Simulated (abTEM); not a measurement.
# Ga₂Pt along [001]: contrast against defocus

Ga₂Pt in the cubic space group Fm3̄m; a = 6.012 Å. Simulated picture (abTEM, multislice) for a parallel beam of 200 keV electrons through 18 Å of crystal, with a spherical aberration of −15 µm and a 35 mrad aperture. Underfocus counts as positive. On the right, the intensity at the marked columns in five pictures at separate settings of the focus.

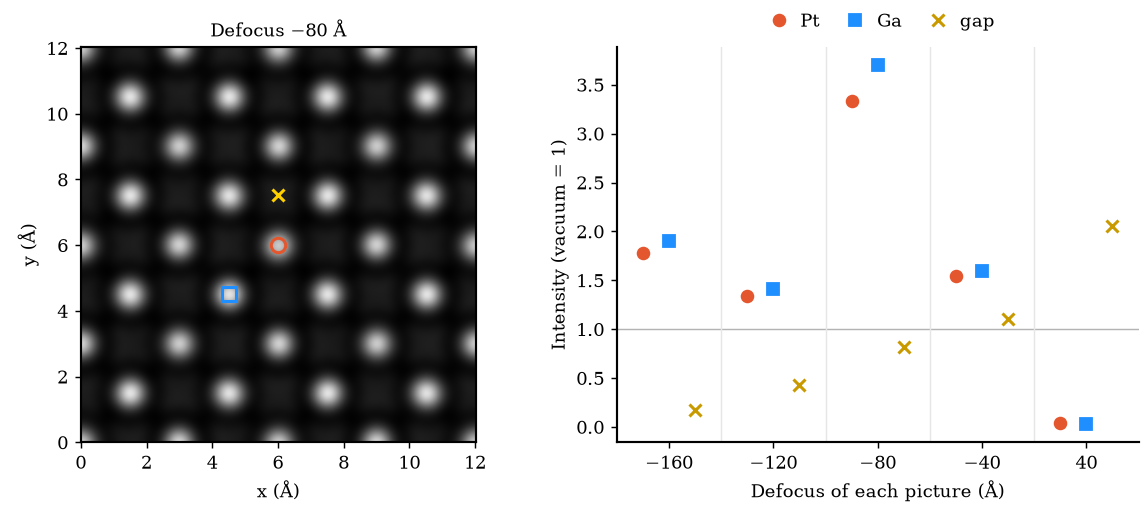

The Ga column is dark at a defocus of 40 Å (0.03 of the vacuum level) and bright at −80 Å (3.70). Whether atoms look dark or bright is a matter of focus, which is why such pictures are read beside a simulation. In the picture shown, the darkest of these places is the gap between the columns (0.82) and the brightest the Ga column (3.70). The structure is taken as given: this run doesn't tell whether it is the form that the compound takes at room conditions.

Cost of the run (abTEM, HRTEM image, Ga2Pt): 18 s of wall time on 1 thread of Intel Xeon at 2.80GHz (Skylake/Cascade Lake), shared host.
